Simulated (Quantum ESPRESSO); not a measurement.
# The band structure of PtS₂

A single layer of PtS₂ with a hexagonal cell, 2.5 Å from its lowest to its highest nuclei, a = 3.574 Å in the plane. These bands were calculated in Quantum ESPRESSO with the PBE functional (a plane-wave cutoff of 1034 eV). Dots are the computed points. Zero is the top of the valence band.

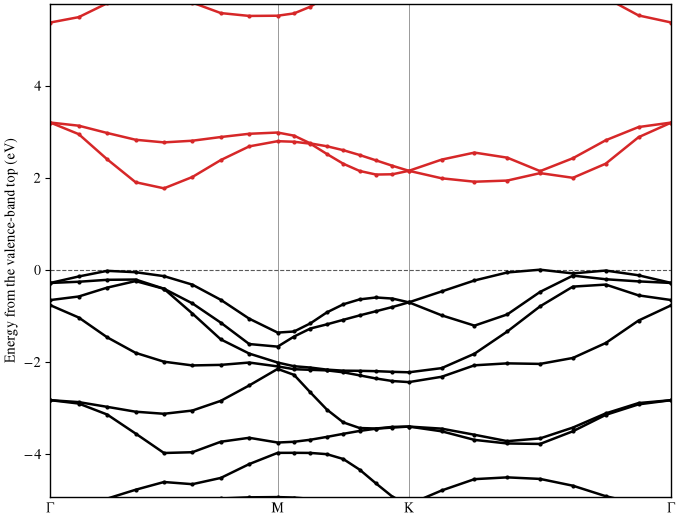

On the lines shown, the highest filled state is between K and Γ (about 50 % of the way from K), the lowest empty one between Γ and M (about 50 % of the way from Γ). That makes an indirect gap of 1.77 eV. Vertical transitions start at 1.91 eV, between Γ and M (about 50 % of the way from Γ). Gaps from PBE tend to fall short of measured ones, often by a third or more. Spin–orbit coupling is left out.

| point | highest filled (eV) | lowest empty (eV) | difference (eV) |
| --- | --- | --- | --- |
| Γ | −0.29 | 3.20 | 3.48 |
| M | −1.37 | 2.79 | 4.16 |
| K | −0.71 | 2.15 | 2.86 |

Measured cost of this study's runs, whether or not they are used above (Quantum ESPRESSO's pw.x, PBE, PtS2, 3 atoms, cutoff 76 Ry), all on 4 MPI ranks of Arm Neoverse V2, shared host:

| run | k-mesh | wall time |
| --- | --- | --- |
| SCF | 12×12×1 | 20 s |
| bands at fixed density | – | 10 s |

Each time is that of one step. Some steps read the files of earlier runs, which need not all be listed here.

[This study's Quantum ESPRESSO runs used version 7.5.]
